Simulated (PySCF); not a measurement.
**C₄H₆F₆Si (Si(CF3)2Me2): density, localisation and related maps**

| atom | x (Å) | y (Å) | z (Å) |
| --- | --- | --- | --- |
| Si | -0.0881 | -0.0009 | -0.0585 |
| C | -0.0361 | -0.0149 | 1.8721 |
| F | -1.2934 | -0.0292 | 2.3586 |
| F | 0.5697 | 1.0657 | 2.3838 |
| F | 0.5887 | -1.0932 | 2.3653 |
| C | 1.7505 | 0.0086 | -0.6483 |
| F | 1.7998 | 0.0820 | -1.9939 |
| F | 2.4145 | -1.0996 | -0.2908 |
| F | 2.4370 | 1.0578 | -0.1724 |
| C | -0.8973 | 1.5770 | -0.6185 |
| H | -0.8969 | 1.6418 | -1.7173 |
| H | -0.3602 | 2.4505 | -0.2196 |
| H | -1.9399 | 1.6221 | -0.2686 |
| C | -0.8930 | -1.5725 | -0.6421 |
| H | -1.9365 | -1.6230 | -0.2954 |
| H | -0.3563 | -2.4503 | -0.2525 |
| H | -0.8910 | -1.6225 | -1.7416 |

Geometry: PBE0-D3(BJ)/def2-SVP.

Computed with PBE0/pcSseg-1, SCF density, gas phase, non-relativistic in PySCF 2.14.0.

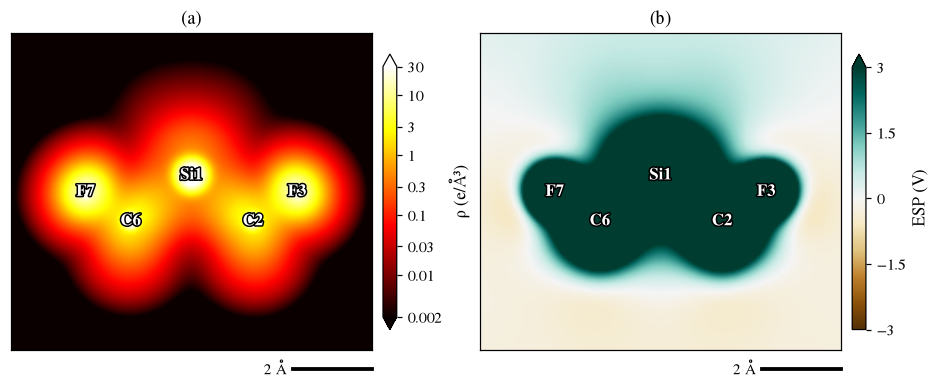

Figure 1. (a) total electron density; (b) electrostatic potential on the plane of atoms Si1, C6 and F7.

Q: What do the fields say about this system?

A: The plane passes through Si, C and F nuclei. C–F (1.35 Å): the density is about 2.3 e/Å³ at the midpoint, with its minimum of 1.9 e/Å³ about 0.5 Å from C. C–Si (1.93 Å): ρ at the midpoint is about 0.96 e/Å³. In this plane, outside the dense part of the molecule, the potential is most negative (−0.6 V) near F3.

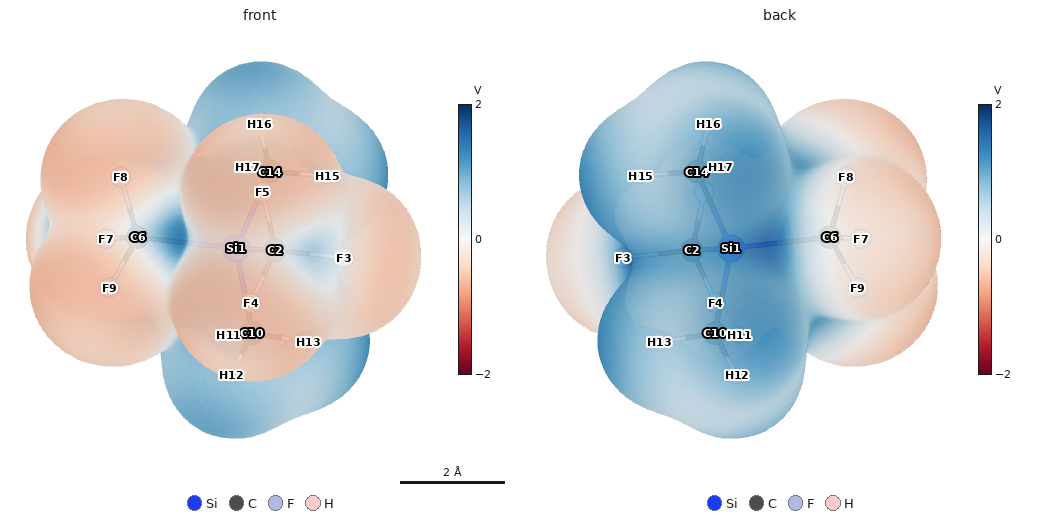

Figure 2. The electrostatic potential painted on the density surface at 0.002 e/bohr³, seen from the front and from behind; red is negative and blue positive.

Q: Describe the electrostatic potential map.

A: The most negative region (about −0.6 V) lies over F4, F5, F8 and F9, the most positive (about +1.5 V) over Si1.

Cost: the PBE0/pcSseg-1 NMR shielding run behind this (17 atoms in its input) needed 26 s on 2 threads of Intel Xeon 6975P-C, with a peak memory of 2 GiB. The host was shared with other jobs.
